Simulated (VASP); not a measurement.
**InAs: single-point calculation**

InAs (F-43m, 2 atoms in the cell), computed with DFT, plane waves, PAW, settings varied from a PBE run (VASP 6.6.1).

The structure was built on a prototype by a generator. The geometry comes from this level: r2SCAN.

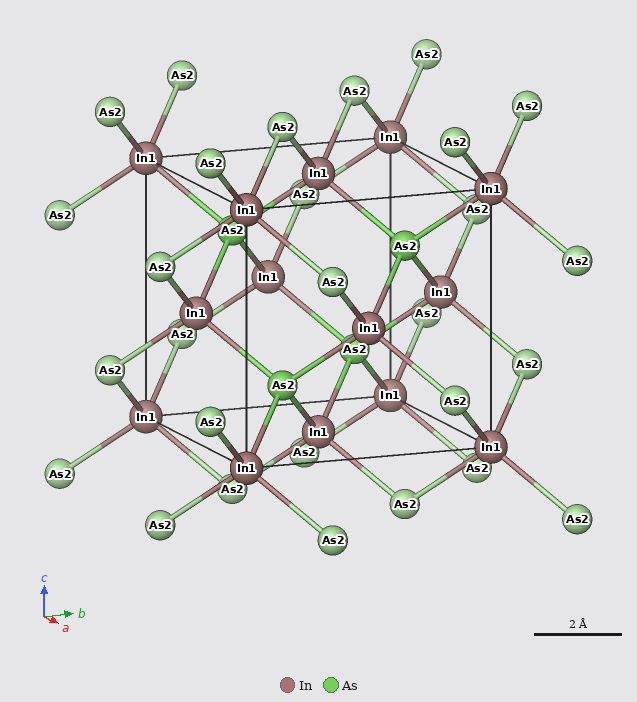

Figure 1. The input geometry (ball-and-stick view of the cell 4 times as large as that of the calculation, set on its symmetry axes, seen slightly off an axis; neighbours outside the cell are drawn fainter; atoms are numbered from 1 in the order of the input). An atom can appear more than once, as a periodic image.

## INCAR
```
ENCUT = 520.000000
SIGMA = 0.020000
EDIFF = 1.00e-07
GGA = PE
PREC = Accurate
IBRION = -1
ISIF = 2
ISMEAR = -1
NBANDS = 16
NELM = 120
NSW = 0
LASPH = .TRUE.
LCHARG = .FALSE.
LWAVE = .FALSE.
LREAL = .FALSE.
ALGO = Conjugate
NELECT = 19
IVDW = 12
```

## KPOINTS
```
KPOINTS created by Atomic Simulation Environment
0
Gamma
8 8 8
0 0 0
```

## POSCAR
```
In As
 1.0000000000000000
     0.0000000000000000    3.0545904682624379    3.0545904682624379
     3.0545904682624379    0.0000000000000000    3.0545904682624379
     3.0545904682624379    3.0545904682624379    0.0000000000000000
 In  As
   1   1
Cartesian
  0.0000000000000000  0.0000000000000000 -0.0000000000000000
  1.5272952341312187  1.5272952341312187  1.5272952341312187
```

Machine: 1 CPU thread, shared host.

Launch command:
```bash
mpirun -np 1 vasp_std
```

## OSZICAR
```
N       E                     dE             d eps       ncg     rms           ort
DAV:   1     0.123653895931E+03    0.12365E+03   -0.91409E+03   464   0.144E+03
DAV:   2     0.561827816181E+01   -0.11804E+03   -0.11419E+03   464   0.312E+02
DAV:   3    -0.196540829855E+01   -0.75837E+01   -0.75223E+01   464   0.762E+01
DAV:   4    -0.215656265461E+01   -0.19115E+00   -0.19107E+00   464   0.135E+01
DAV:   5    -0.216579309285E+01   -0.92304E-02   -0.92303E-02   464   0.258E+00
SDA:   6    -0.122751358490E+01    0.93828E+00   -0.92303E-02   464   0.188E+01   0.000E+00
CGA:   7    -0.168597477205E+01   -0.45846E+00   -0.45783E+00   464   0.515E+00   0.126E-01
CGA:   8    -0.177131052536E+01   -0.85336E-01   -0.85376E-01   464   0.770E-01   0.129E-02
CGA:   9    -0.180008980751E+01   -0.28779E-01   -0.28624E-01   464   0.221E-01   0.250E-03
CGA:  10    -0.180755349033E+01   -0.74637E-02   -0.75145E-02   464   0.270E-02  -0.313E-03
CGA:  11    -0.180842677373E+01   -0.87328E-03   -0.86874E-03   464   0.112E-02   0.474E-04
CGA:  12    -0.180867609326E+01   -0.24932E-03   -0.24881E-03   464   0.171E-03  -0.245E-04
CGA:  13    -0.180874357741E+01   -0.67484E-04   -0.66091E-04   464   0.366E-04   0.878E-05
CGA:  14    -0.180876028159E+01   -0.16704E-04   -0.16543E-04   464   0.129E-04   0.908E-06
CGA:  15    -0.180876646542E+01   -0.61838E-05   -0.61874E-05   464   0.554E-05  -0.205E-07
CGA:  16    -0.180876853747E+01   -0.20720E-05   -0.20061E-05   464   0.209E-05   0.925E-06
SDA:  17    -0.180876961396E+01   -0.10765E-05   -0.12489E-05   464   0.189E-05  -0.803E-06
SDA:  18    -0.180876975445E+01   -0.14049E-06   -0.24984E-06   464   0.317E-06   0.580E-06
SDA:  19    -0.180876983925E+01   -0.84793E-07   -0.87658E-07   464   0.781E-07   0.949E-07
   1 F= -.24334262E+01 E0= -.24321780E+01  d E =-.249630E-02
```

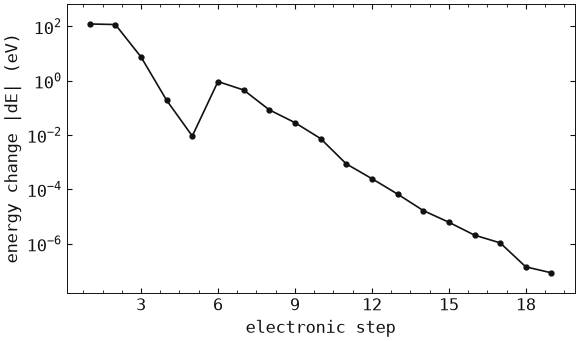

Figure 2. Convergence of the self-consistent field: energy change |dE| against the electronic step. It takes 19 electronic steps. The density is held fixed in the first few steps, and dE rises again when its update begins.

## Parts of OUTCAR
```
k-points           NKPTS =     29   k-points in BZ     NKDIM =     29   number of bands    NBANDS=     16

   NELECT =      19.0000    total number of electrons

   dimension x,y,z NGX =    32 NGY =   32 NGZ =   32
   dimension x,y,z NGXF=    64 NGYF=   64 NGZF=   64

  energy-cutoff  :      520.00
  volume of cell :       57.00
      direct lattice vectors                 reciprocal lattice vectors
     0.000000000  3.054590468  3.054590468    -0.163688064  0.163688064  0.163688064
     3.054590468  0.000000000  3.054590468     0.163688064 -0.163688064  0.163688064
     3.054590468  3.054590468  0.000000000     0.163688064  0.163688064 -0.163688064

 k-points in reciprocal lattice and weights: KPOINTS created by Atomic Simulation Env
   0.00000000  0.00000000  0.00000000       0.002
   0.12500000  0.00000000  0.00000000       0.016
   0.25000000  0.00000000  0.00000000       0.016
   0.37500000  0.00000000  0.00000000       0.016
   0.50000000  0.00000000  0.00000000       0.008
   0.12500000  0.12500000  0.00000000       0.012
   0.25000000  0.12500000  0.00000000       0.047
   0.37500000  0.12500000  0.00000000       0.047
   0.50000000  0.12500000  0.00000000       0.047
  -0.37500000  0.12500000  0.00000000       0.047
  -0.25000000  0.12500000  0.00000000       0.047
  -0.12500000  0.12500000  0.00000000       0.023
   0.25000000  0.25000000  0.00000000       0.012
   0.37500000  0.25000000  0.00000000       0.047
   0.50000000  0.25000000  0.00000000       0.047
  -0.37500000  0.25000000  0.00000000       0.047
  -0.25000000  0.25000000  0.00000000       0.023
   0.37500000  0.37500000  0.00000000       0.012
   0.50000000  0.37500000  0.00000000       0.047
  -0.37500000  0.37500000  0.00000000       0.023
   0.50000000  0.50000000  0.00000000       0.006
   0.37500000  0.25000000  0.12500000       0.047
   0.50000000  0.25000000  0.12500000       0.094
  -0.37500000  0.25000000  0.12500000       0.047
   0.50000000  0.37500000  0.12500000       0.047
  -0.37500000  0.37500000  0.12500000       0.094
  -0.25000000  0.37500000  0.12500000       0.047
  -0.37500000  0.50000000  0.12500000       0.023
  -0.25000000  0.50000000  0.25000000       0.012

 E-fermi :   6.0806

 k-point     1 :       0.0000    0.0000    0.0000
  band No.  band energies     occupation
      1     -10.0594      2.00000
      2     -10.0594      2.00000
      3     -10.0594      2.00000
      4      -9.9437      2.00000
      5      -9.9437      2.00000
      6      -7.6145      2.00000
      7       3.6185      2.00000
      8       4.0925      2.00000
      9       4.0925      2.00000
     10       4.0925      2.00000
     11       7.8016      0.00000
     12       7.8016      0.00000
     13       7.8016      0.00000
     14      10.8777      0.00000
     15      13.4839      0.00000
     16      13.4840      0.00000

 k-point     2 :       0.1250    0.0000    0.0000
  band No.  band energies     occupation
      1     -10.0784      2.00000
      2     -10.0539      2.00000
      3     -10.0539      2.00000
      4      -9.9439      2.00000
      5      -9.9439      2.00000
      6      -7.4570      2.00000
      7       2.1196      2.00000
      8       3.9000      2.00000
      9       3.9000      2.00000
     10       4.9988      2.00000
     11       7.8813      0.00000
     12       8.0821      0.00000
     13       8.0821      0.00000
     14      11.7638      0.00000
     15      12.4854      0.00000
     16      12.4854      0.00000

 k-point     3 :       0.2500    0.0000    0.0000
  band No.  band energies     occupation
      1     -10.1212      2.00000
      2     -10.0421      2.00000
      3     -10.0421      2.00000
      4      -9.9426      2.00000
      5      -9.9426      2.00000
      6      -7.0248      2.00000
      7       0.3598      2.00000
      8       3.5245      2.00000
      9       3.5245      2.00000
     10       5.0845      2.00000
     11       8.5286      0.00000
     12       8.5289      0.00000
     13       8.9112      0.00000
     14      11.7414      0.00000
     15      12.2482      0.00000
     16      12.2482      0.00000

 k-point     4 :       0.3750    0.0000    0.0000
  band No.  band energies     occupation
      1     -10.1607      2.00000
      2     -10.0329      2.00000
      3     -10.0329      2.00000
      4      -9.9385      2.00000
      5      -9.9385      2.00000
      6      -6.4710      2.00000
      7      -1.0670      2.00000
      8       3.2247      2.00000
      9       3.2247      2.00000
     10       4.8655      2.00000
     11       8.5785      0.00000
     12       8.5786      0.00000
     13      10.1169      0.00000
     14      11.6933      0.00000
     15      13.2129      0.00000
     16      13.2129      0.00000

 k-point     5 :       0.5000    0.0000    0.0000
  band No.  band energies     occupation
      1     -10.1763      2.00000
      2     -10.0301      2.00000
      3     -10.0301      2.00000
      4      -9.9358      2.00000
      5      -9.9358      2.00000
      6      -6.1750      2.00000
      7      -1.6649      2.00000
      8       3.1150      2.00000
      9       3.1150      2.00000
     10       4.7712      2.00000
     11       8.5197      0.00000
     12       8.5199      0.00000
     13      10.3168      0.00000
     14      12.5484      0.00000
     15      14.4686      0.00000
     16      14.4686      0.00000

 [... the levels of 23 k-points are left out ...]

 k-point    29 :      -0.2500    0.5000    0.2500
  band No.  band energies     occupation
      1     -10.2086      2.00000
      2     -10.0136      2.00000
      3      -9.9895      2.00000
      4      -9.9589      2.00000
      5      -9.9357      2.00000
      6      -5.5988      2.00000
      7      -1.5410      2.00000
      8       1.0867      2.00000
      9       1.1717      2.00000
     10       7.9876      0.00000
     11       8.1261      0.00000
     12       8.8248      0.00000
     13       9.7074      0.00000
     14      13.5174      0.00000
     15      15.2913      0.00000
     16      15.4408      0.00000

  Total      11.24238    11.24238    11.24238    -0.00000     0.00000     0.00000
  in kB     315.99473   315.99473   315.99473    -0.00000     0.00000     0.00000
  external pressure =      315.99 kB  Pullay stress =        0.00 kB

 POSITION                                       TOTAL-FORCE (eV/Angst)
 -----------------------------------------------------------------------------------
      0.00000      0.00000      0.00000         0.000000      0.000000      0.000000
      1.52730      1.52730      1.52730        -0.000000     -0.000000     -0.000000
 -----------------------------------------------------------------------------------
    total drift:                               -0.000000     -0.000000      0.000000

  FREE ENERGIE OF THE ION-ELECTRON SYSTEM (eV)
  ---------------------------------------------------
  free  energy   TOTEN  =        -2.4334261884 eV

  energy  without entropy=       -2.4309298860  energy(sigma->0) =       -2.43217804
```

## Results in brief

```json
{"quantity": "outcome", "value": "converged"}
{"quantity": "space group (tolerance 0.01 Å)", "value": "F-43m (216)"}
{"quantity": "electrons treated", "value": "19"}
{"quantity": "free energy", "value": "−2.4334 eV"}
{"quantity": "Fermi energy", "value": "6.081 eV"}
{"quantity": "pressure", "value": "31.60 GPa"}
{"quantity": "largest force (length of the vector)", "value": "under 0.001 eV/Å"}
{"quantity": "wall time", "value": "34 s"}
{"quantity": "peak memory", "value": "0.21 GiB"}
```

Settings chosen away from the usual ones: ALGO = Conjugate; NELECT changed by +1 from the neutral count; IVDW = 12. These settings are looser than, or depart from, a standard set-up, so the numbers are not reference values for this system. The cell is charged and computed with a neutralising background, so its energy and pressure depend on the cell and aren't those of a real crystal.

Hardware used: one MPI rank of Intel Xeon Platinum 8488C. The machine was shared with other jobs.
